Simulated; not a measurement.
**TaHClOF3: molecular dynamics (part 1 of 4)**

System: TaHClOF3.
Method: RKS BHLYP/def2-SVP.

It belongs to a series of runs on one base structure; here: dynamics from the start. Figures and captions count atoms from 1; the log counts them from 0 in places.

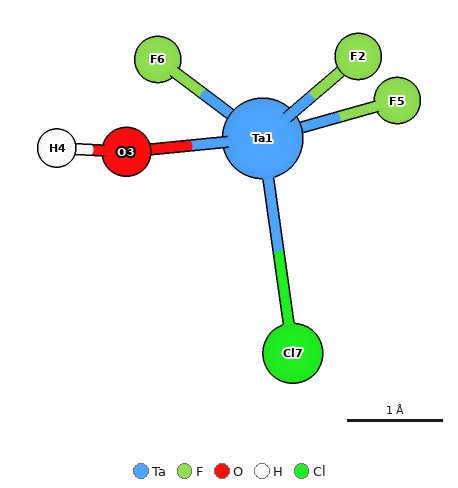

**Figure 1.** The structure as given in the input (ball-and-stick view, seen at a tilt; atoms are numbered from 1 in the order of the input). Sticks mark near contacts. Bond lengths as drawn: Cl–Ta 2.30 Å, F–Ta 1.86 to 1.88 Å, H–O 0.95 Å and O–Ta 1.87 Å.

Input file
```yaml
crystal:
  periodic: [false, false, false]
  atoms:
    - { symbol: Ta, position_ang: [-0.055449, -0.139787, -0.014275] }
    - { symbol: F, position_ang: [1.803277, -0.241223, -0.012906] }
    - { symbol: O, position_ang: [-0.073205, -0.298576, 1.8452] }
    - { symbol: H, position_ang: [-0.02745, -0.282494, 2.793978] }
    - { symbol: F, position_ang: [0.091678, 0.24156, -1.853238] }
    - { symbol: F, position_ang: [-1.059783, 1.423213, 0.102392] }
    - { symbol: Cl, position_ang: [-1.203768, -2.087694, -0.414052] }
basis:
  gaussian: { orbitals: def2-SVP }
hamiltonian:
  xc: { name: BHLYP }
md:
  timestep: 1.0
  n_steps: 166
  ensemble: nve
  temperature: 1500.0
  initial_velocities: maxwell_boltzmann
  seed: 744665
  masses: [{ species: H, mass: 2.014 }]
```

Hardware: 4 threads of Arm Neoverse V2, 24 GiB of memory available, shared host.

Command:
```bash
dft run input.yaml --threads 4 --pin off --max-ram 5120MiB --backend cpu --events-out ev --progress --plain --runs-dir out
```

What the program printed
```
Engine: dft, aarch64-unknown-linux-gnu
Functional definition: BHLYP
  parameter a = 0.5
  exchange = (1 - a)*b88_x + a*exact_x
  correlation = lyp_c
1131 factors; integrals over basis functions are off by at most 4.2e-4 eV
mean field evaluation 1: about -24267.7668 eV, gradient 7.4e1 eV
mean field evaluation 2: about -24244.7687 eV, gradient 1.4e2 eV
mean field evaluation 4: about -24277.2722 eV, gradient 4.9e0 eV
mean field evaluation 8: about -24277.4598 eV, gradient 7.8e-1 eV
mean field evaluation 16: about -24277.4611 eV, gradient 6.8e-5 eV
mean field -24277.46105545 eV, -892.1802379335 hartree, gradient 8.6e-5 eV, S^2 0.000000; 0 other end points of the search recorded, 0 dependent functions left out
the calculation of the forces begins
reference -24277.46125672 eV, -892.1802453300 hartree; 33, 33 occupied and 78, 78 virtual orbitals, 1131 factors
md step     0: t =     0.00 fs  T =  1500.0 K  F+E_penalty+E_count = -24277.46105545 eV  E_kin = 0.969450 eV  conserved = -24276.49160545 eV  (30 SCF iters)
these checks for a lower state are left out or cut short: starts, cluster_reference, orbital_swaps, neighbouring_geometries, increment
1131 factors; integrals over basis functions are off by at most 4.2e-4 eV
mean field -24277.45467837 eV, -892.1800035801 hartree, gradient 2.6e-5 eV, S^2 0.000000; 0 other end points of the search recorded, 0 dependent functions left out
the calculation of the forces begins
reference -24277.45487959 eV, -892.1800109748 hartree; 33, 33 occupied and 78, 78 virtual orbitals, 1131 factors
md step     1: t =     1.00 fs  T =  1490.3 K  F+E_penalty+E_count = -24277.45467837 eV  E_kin = 0.963174 eV  conserved = -24276.49150479 eV  (35 SCF iters)
[... from here on the SCF iterations and repeated set-up lines of each step are left out, up to the last step ...]
md step     2: t =     2.00 fs  T =  1462.9 K  F+E_penalty+E_count = -24277.43684645 eV  E_kin = 0.945504 eV  conserved = -24276.49134227 eV  (35 SCF iters)
md step     3: t =     3.00 fs  T =  1421.5 K  F+E_penalty+E_count = -24277.41000379 eV  E_kin = 0.918711 eV  conserved = -24276.49129298 eV  (35 SCF iters)
md step     4: t =     4.00 fs  T =  1367.5 K  F+E_penalty+E_count = -24277.37512694 eV  E_kin = 0.883796 eV  conserved = -24276.49133056 eV  (34 SCF iters)
md step     5: t =     5.00 fs  T =  1301.0 K  F+E_penalty+E_count = -24277.33207389 eV  E_kin = 0.840807 eV  conserved = -24276.49126722 eV  (34 SCF iters)
md step     6: t =     6.00 fs  T =  1224.2 K  F+E_penalty+E_count = -24277.28221925 eV  E_kin = 0.791207 eV  conserved = -24276.49101253 eV  (34 SCF iters)
md step     7: t =     7.00 fs  T =  1143.5 K  F+E_penalty+E_count = -24277.22973724 eV  E_kin = 0.739062 eV  conserved = -24276.49067549 eV  (34 SCF iters)
md step     8: t =     8.00 fs  T =  1066.9 K  F+E_penalty+E_count = -24277.17997891 eV  E_kin = 0.689546 eV  conserved = -24276.49043312 eV  (36 SCF iters)
md step     9: t =     9.00 fs  T =  1000.2 K  F+E_penalty+E_count = -24277.13678595 eV  E_kin = 0.646418 eV  conserved = -24276.49036828 eV  (36 SCF iters)
md step    10: t =    10.00 fs  T =   945.1 K  F+E_penalty+E_count = -24277.10122384 eV  E_kin = 0.610812 eV  conserved = -24276.49041184 eV  (35 SCF iters)
md step    11: t =    11.00 fs  T =   900.9 K  F+E_penalty+E_count = -24277.07265232 eV  E_kin = 0.582236 eV  conserved = -24276.49041638 eV  (36 SCF iters)
md step    12: t =    12.00 fs  T =   867.4 K  F+E_penalty+E_count = -24277.05095217 eV  E_kin = 0.560630 eV  conserved = -24276.49032199 eV  (36 SCF iters)
md step    13: t =    13.00 fs  T =   846.6 K  F+E_penalty+E_count = -24277.03738762 eV  E_kin = 0.547131 eV  conserved = -24276.49025683 eV  (36 SCF iters)
md step    14: t =    14.00 fs  T =   839.2 K  F+E_penalty+E_count = -24277.03274082 eV  E_kin = 0.542351 eV  conserved = -24276.49039010 eV  (36 SCF iters)
md step    15: t =    15.00 fs  T =   842.1 K  F+E_penalty+E_count = -24277.03491177 eV  E_kin = 0.544226 eV  conserved = -24276.49068611 eV  (34 SCF iters)
md step    16: t =    16.00 fs  T =   848.7 K  F+E_penalty+E_count = -24277.03943115 eV  E_kin = 0.548499 eV  conserved = -24276.49093249 eV  (34 SCF iters)
md step    17: t =    17.00 fs  T =   853.3 K  F+E_penalty+E_count = -24277.04250579 eV  E_kin = 0.551505 eV  conserved = -24276.49100089 eV  (32 SCF iters)
md step    18: t =    18.00 fs  T =   854.0 K  F+E_penalty+E_count = -24277.04293188 eV  E_kin = 0.551971 eV  conserved = -24276.49096067 eV  (35 SCF iters)
md step    19: t =    19.00 fs  T =   851.3 K  F+E_penalty+E_count = -24277.04114284 eV  E_kin = 0.550167 eV  conserved = -24276.49097541 eV  (35 SCF iters)
md step    20: t =    20.00 fs  T =   844.6 K  F+E_penalty+E_count = -24277.03695097 eV  E_kin = 0.545874 eV  conserved = -24276.49107690 eV  (34 SCF iters)
md step    21: t =    21.00 fs  T =   831.6 K  F+E_penalty+E_count = -24277.02865381 eV  E_kin = 0.537445 eV  conserved = -24276.49120850 eV  (34 SCF iters)
md step    22: t =    22.00 fs  T =   809.0 K  F+E_penalty+E_count = -24277.01410736 eV  E_kin = 0.522884 eV  conserved = -24276.49122310 eV  (33 SCF iters)
md step    23: t =    23.00 fs  T =   776.6 K  F+E_penalty+E_count = -24276.99295908 eV  E_kin = 0.501902 eV  conserved = -24276.49105752 eV  (34 SCF iters)
md step    24: t =    24.00 fs  T =   737.6 K  F+E_penalty+E_count = -24276.96754229 eV  E_kin = 0.476704 eV  conserved = -24276.49083811 eV  (34 SCF iters)
md step    25: t =    25.00 fs  T =   696.6 K  F+E_penalty+E_count = -24276.94099785 eV  E_kin = 0.450242 eV  conserved = -24276.49075606 eV  (35 SCF iters)
md step    26: t =    26.00 fs  T =   655.6 K  F+E_penalty+E_count = -24276.91452975 eV  E_kin = 0.423709 eV  conserved = -24276.49082057 eV  (35 SCF iters)
md step    27: t =    27.00 fs  T =   613.4 K  F+E_penalty+E_count = -24276.88726343 eV  E_kin = 0.396409 eV  conserved = -24276.49085432 eV  (35 SCF iters)
md step    28: t =    28.00 fs  T =   569.5 K  F+E_penalty+E_count = -24276.85877711 eV  E_kin = 0.368041 eV  conserved = -24276.49073613 eV  (36 SCF iters)
md step    29: t =    29.00 fs  T =   526.6 K  F+E_penalty+E_count = -24276.83088974 eV  E_kin = 0.340358 eV  conserved = -24276.49053213 eV  (36 SCF iters)
md step    30: t =    30.00 fs  T =   489.4 K  F+E_penalty+E_count = -24276.80671518 eV  E_kin = 0.316319 eV  conserved = -24276.49039593 eV  (36 SCF iters)
md step    31: t =    31.00 fs  T =   461.0 K  F+E_penalty+E_count = -24276.78833790 eV  E_kin = 0.297946 eV  conserved = -24276.49039239 eV  (36 SCF iters)
md step    32: t =    32.00 fs  T =   441.2 K  F+E_penalty+E_count = -24276.77561301 eV  E_kin = 0.285116 eV  conserved = -24276.49049684 eV  (36 SCF iters)
md step    33: t =    33.00 fs  T =   427.7 K  F+E_penalty+E_count = -24276.76695558 eV  E_kin = 0.276411 eV  conserved = -24276.49054416 eV  (36 SCF iters)
md step    34: t =    34.00 fs  T =   419.6 K  F+E_penalty+E_count = -24276.76163935 eV  E_kin = 0.271193 eV  conserved = -24276.49044596 eV  (36 SCF iters)
md step    35: t =    35.00 fs  T =   418.9 K  F+E_penalty+E_count = -24276.76105648 eV  E_kin = 0.270759 eV  conserved = -24276.49029715 eV  (36 SCF iters)
md step    36: t =    36.00 fs  T =   428.6 K  F+E_penalty+E_count = -24276.76730725 eV  E_kin = 0.277022 eV  conserved = -24276.49028550 eV  (32 SCF iters)
md step    37: t =    37.00 fs  T =   448.8 K  F+E_penalty+E_count = -24276.78051826 eV  E_kin = 0.290073 eV  conserved = -24276.49044499 eV  (36 SCF iters)
md step    38: t =    38.00 fs  T =   476.2 K  F+E_penalty+E_count = -24276.79837237 eV  E_kin = 0.307765 eV  conserved = -24276.49060741 eV  (36 SCF iters)
md step    39: t =    39.00 fs  T =   507.3 K  F+E_penalty+E_count = -24276.81851158 eV  E_kin = 0.327883 eV  conserved = -24276.49062903 eV  (35 SCF iters)
md step    40: t =    40.00 fs  T =   541.7 K  F+E_penalty+E_count = -24276.84063290 eV  E_kin = 0.350081 eV  conserved = -24276.49055197 eV  (36 SCF iters)
md step    41: t =    41.00 fs  T =   580.8 K  F+E_penalty+E_count = -24276.86589906 eV  E_kin = 0.375374 eV  conserved = -24276.49052459 eV  (36 SCF iters)
md step    42: t =    42.00 fs  T =   625.2 K  F+E_penalty+E_count = -24276.89470297 eV  E_kin = 0.404061 eV  conserved = -24276.49064191 eV  (36 SCF iters)
md step    43: t =    43.00 fs  T =   672.1 K  F+E_penalty+E_count = -24276.92520822 eV  E_kin = 0.434348 eV  conserved = -24276.49086053 eV  (36 SCF iters)
md step    44: t =    44.00 fs  T =   716.4 K  F+E_penalty+E_count = -24276.95401731 eV  E_kin = 0.462983 eV  conserved = -24276.49103413 eV  (36 SCF iters)
md step    45: t =    45.00 fs  T =   754.0 K  F+E_penalty+E_count = -24276.97839283 eV  E_kin = 0.487338 eV  conserved = -24276.49105456 eV  (36 SCF iters)
md step    46: t =    46.00 fs  T =   784.3 K  F+E_penalty+E_count = -24276.99785954 eV  E_kin = 0.506871 eV  conserved = -24276.49098835 eV  (36 SCF iters)
md step    47: t =    47.00 fs  T =   808.0 K  F+E_penalty+E_count = -24277.01323591 eV  E_kin = 0.522217 eV  conserved = -24276.49101886 eV  (36 SCF iters)
md step    48: t =    48.00 fs  T =   824.5 K  F+E_penalty+E_count = -24277.02404728 eV  E_kin = 0.532845 eV  conserved = -24276.49120211 eV  (36 SCF iters)
md step    49: t =    49.00 fs  T =   829.9 K  F+E_penalty+E_count = -24277.02776141 eV  E_kin = 0.536382 eV  conserved = -24276.49137924 eV  (34 SCF iters)
md step    50: t =    50.00 fs  T =   821.1 K  F+E_penalty+E_count = -24277.02205111 eV  E_kin = 0.530668 eV  conserved = -24276.49138298 eV  (34 SCF iters)
md step    51: t =    51.00 fs  T =   798.4 K  F+E_penalty+E_count = -24277.00720036 eV  E_kin = 0.515976 eV  conserved = -24276.49122477 eV  (34 SCF iters)
md step    52: t =    52.00 fs  T =   765.7 K  F+E_penalty+E_count = -24276.98592665 eV  E_kin = 0.494881 eV  conserved = -24276.49104553 eV  (34 SCF iters)
md step    53: t =    53.00 fs  T =   727.7 K  F+E_penalty+E_count = -24276.96123746 eV  E_kin = 0.470281 eV  conserved = -24276.49095652 eV  (36 SCF iters)
md step    54: t =    54.00 fs  T =   686.6 K  F+E_penalty+E_count = -24276.93469221 eV  E_kin = 0.443750 eV  conserved = -24276.49094269 eV  (35 SCF iters)
md step    55: t =    55.00 fs  T =   643.2 K  F+E_penalty+E_count = -24276.90660740 eV  E_kin = 0.415725 eV  conserved = -24276.49088256 eV  (32 SCF iters)
md step    56: t =    56.00 fs  T =   599.1 K  F+E_penalty+E_count = -24276.87789812 eV  E_kin = 0.387224 eV  conserved = -24276.49067451 eV  (36 SCF iters)
md step    57: t =    57.00 fs  T =   558.9 K  F+E_penalty+E_count = -24276.85159941 eV  E_kin = 0.361220 eV  conserved = -24276.49037988 eV  (36 SCF iters)
md step    58: t =    58.00 fs  T =   528.8 K  F+E_penalty+E_count = -24276.83199160 eV  E_kin = 0.341793 eV  conserved = -24276.49019849 eV  (36 SCF iters)
md step    59: t =    59.00 fs  T =   513.0 K  F+E_penalty+E_count = -24276.82178378 eV  E_kin = 0.331545 eV  conserved = -24276.49023856 eV  (36 SCF iters)
md step    60: t =    60.00 fs  T =   510.9 K  F+E_penalty+E_count = -24276.82060473 eV  E_kin = 0.330220 eV  conserved = -24276.49038491 eV  (36 SCF iters)
md step    61: t =    61.00 fs  T =   520.1 K  F+E_penalty+E_count = -24276.82660115 eV  E_kin = 0.336134 eV  conserved = -24276.49046729 eV  (36 SCF iters)
md step    62: t =    62.00 fs  T =   539.0 K  F+E_penalty+E_count = -24276.83882176 eV  E_kin = 0.348356 eV  conserved = -24276.49046621 eV  (36 SCF iters)
md step    63: t =    63.00 fs  T =   567.8 K  F+E_penalty+E_count = -24276.85745745 eV  E_kin = 0.366960 eV  conserved = -24276.49049698 eV  (36 SCF iters)
md step    64: t =    64.00 fs  T =   605.6 K  F+E_penalty+E_count = -24276.88207519 eV  E_kin = 0.391415 eV  conserved = -24276.49066060 eV  (37 SCF iters)
md step    65: t =    65.00 fs  T =   648.5 K  F+E_penalty+E_count = -24276.91004533 eV  E_kin = 0.419107 eV  conserved = -24276.49093791 eV  (35 SCF iters)
md step    66: t =    66.00 fs  T =   689.5 K  F+E_penalty+E_count = -24276.93683419 eV  E_kin = 0.445642 eV  conserved = -24276.49119212 eV  (35 SCF iters)
md step    67: t =    67.00 fs  T =   722.3 K  F+E_penalty+E_count = -24276.95812628 eV  E_kin = 0.466848 eV  conserved = -24276.49127848 eV  (35 SCF iters)
md step    68: t =    68.00 fs  T =   744.0 K  F+E_penalty+E_count = -24276.97205682 eV  E_kin = 0.480862 eV  conserved = -24276.49119466 eV  (35 SCF iters)
md step    69: t =    69.00 fs  T =   755.4 K  F+E_penalty+E_count = -24276.97932105 eV  E_kin = 0.488217 eV  conserved = -24276.49110432 eV  (35 SCF iters)
md step    70: t =    70.00 fs  T =   757.8 K  F+E_penalty+E_count = -24276.98090117 eV  E_kin = 0.489760 eV  conserved = -24276.49114153 eV  (35 SCF iters)
md step    71: t =    71.00 fs  T =   750.4 K  F+E_penalty+E_count = -24276.97620379 eV  E_kin = 0.484970 eV  conserved = -24276.49123408 eV  (35 SCF iters)
md step    72: t =    72.00 fs  T =   731.6 K  F+E_penalty+E_count = -24276.96404480 eV  E_kin = 0.472832 eV  conserved = -24276.49121307 eV  (34 SCF iters)
md step    73: t =    73.00 fs  T =   702.4 K  F+E_penalty+E_count = -24276.94498831 eV  E_kin = 0.453953 eV  conserved = -24276.49103549 eV  (32 SCF iters)
md step    74: t =    74.00 fs  T =   667.0 K  F+E_penalty+E_count = -24276.92191468 eV  E_kin = 0.431097 eV  conserved = -24276.49081724 eV  (36 SCF iters)
md step    75: t =    75.00 fs  T =   630.6 K  F+E_penalty+E_count = -24276.89825027 eV  E_kin = 0.407552 eV  conserved = -24276.49069782 eV  (36 SCF iters)
md step    76: t =    76.00 fs  T =   595.9 K  F+E_penalty+E_count = -24276.87582226 eV  E_kin = 0.385110 eV  conserved = -24276.49071229 eV  (36 SCF iters)
md step    77: t =    77.00 fs  T =   562.5 K  F+E_penalty+E_count = -24276.85431726 eV  E_kin = 0.363553 eV  conserved = -24276.49076425 eV  (36 SCF iters)
md step    78: t =    78.00 fs  T =   529.3 K  F+E_penalty+E_count = -24276.83277690 eV  E_kin = 0.342065 eV  conserved = -24276.49071190 eV  (36 SCF iters)
md step    79: t =    79.00 fs  T =   497.0 K  F+E_penalty+E_count = -24276.81175881 eV  E_kin = 0.321235 eV  conserved = -24276.49052394 eV  (36 SCF iters)
md step    80: t =    80.00 fs  T =   469.6 K  F+E_penalty+E_count = -24276.79382096 eV  E_kin = 0.303473 eV  conserved = -24276.49034821 eV  (36 SCF iters)
md step    81: t =    81.00 fs  T =   450.4 K  F+E_penalty+E_count = -24276.78142915 eV  E_kin = 0.291082 eV  conserved = -24276.49034682 eV  (36 SCF iters)
md step    82: t =    82.00 fs  T =   439.8 K  F+E_penalty+E_count = -24276.77469248 eV  E_kin = 0.284215 eV  conserved = -24276.49047763 eV  (36 SCF iters)
md step    83: t =    83.00 fs  T =   435.4 K  F+E_penalty+E_count = -24276.77195162 eV  E_kin = 0.281399 eV  conserved = -24276.49055256 eV  (36 SCF iters)
md step    84: t =    84.00 fs  T =   436.2 K  F+E_penalty+E_count = -24276.77241405 eV  E_kin = 0.281932 eV  conserved = -24276.49048233 eV  (36 SCF iters)
md step    85: t =    85.00 fs  T =   444.1 K  F+E_penalty+E_count = -24276.77740734 eV  E_kin = 0.287048 eV  conserved = -24276.49035898 eV  (36 SCF iters)
md step    86: t =    86.00 fs  T =   462.1 K  F+E_penalty+E_count = -24276.78897611 eV  E_kin = 0.298646 eV  conserved = -24276.49033053 eV  (36 SCF iters)
md step    87: t =    87.00 fs  T =   490.7 K  F+E_penalty+E_count = -24276.80761137 eV  E_kin = 0.317159 eV  conserved = -24276.49045233 eV  (36 SCF iters)
md step    88: t =    88.00 fs  T =   527.2 K  F+E_penalty+E_count = -24276.83138304 eV  E_kin = 0.340743 eV  conserved = -24276.49063998 eV  (36 SCF iters)
md step    89: t =    89.00 fs  T =   567.1 K  F+E_penalty+E_count = -24276.85724074 eV  E_kin = 0.366498 eV  conserved = -24276.49074302 eV  (36 SCF iters)
md step    90: t =    90.00 fs  T =   607.5 K  F+E_penalty+E_count = -24276.88331027 eV  E_kin = 0.392607 eV  conserved = -24276.49070318 eV  (36 SCF iters)
md step    91: t =    91.00 fs  T =   648.6 K  F+E_penalty+E_count = -24276.90980580 eV  E_kin = 0.419161 eV  conserved = -24276.49064515 eV  (31 SCF iters)
md step    92: t =    92.00 fs  T =   691.0 K  F+E_penalty+E_count = -24276.93731179 eV  E_kin = 0.446576 eV  conserved = -24276.49073626 eV  (36 SCF iters)
md step    93: t =    93.00 fs  T =   732.7 K  F+E_penalty+E_count = -24276.96448529 eV  E_kin = 0.473529 eV  conserved = -24276.49095583 eV  (36 SCF iters)
md step    94: t =    94.00 fs  T =   769.4 K  F+E_penalty+E_count = -24276.98836534 eV  E_kin = 0.497248 eV  conserved = -24276.49111728 eV  (36 SCF iters)
md step    95: t =    95.00 fs  T =   798.2 K  F+E_penalty+E_count = -24277.00696418 eV  E_kin = 0.515853 eV  conserved = -24276.49111084 eV  (36 SCF iters)
md step    96: t =    96.00 fs  T =   819.7 K  F+E_penalty+E_count = -24277.02078351 eV  E_kin = 0.529773 eV  conserved = -24276.49101061 eV  (34 SCF iters)
md step    97: t =    97.00 fs  T =   836.6 K  F+E_penalty+E_count = -24277.03165798 eV  E_kin = 0.540695 eV  conserved = -24276.49096295 eV  (34 SCF iters)
```

The BHLYP/def2-SVP dynamics run behind this (7 atoms in its input) needed 5.1 min on 4 threads of Arm Neoverse V2. The machine was shared, so the time is rough. The program was a development build.
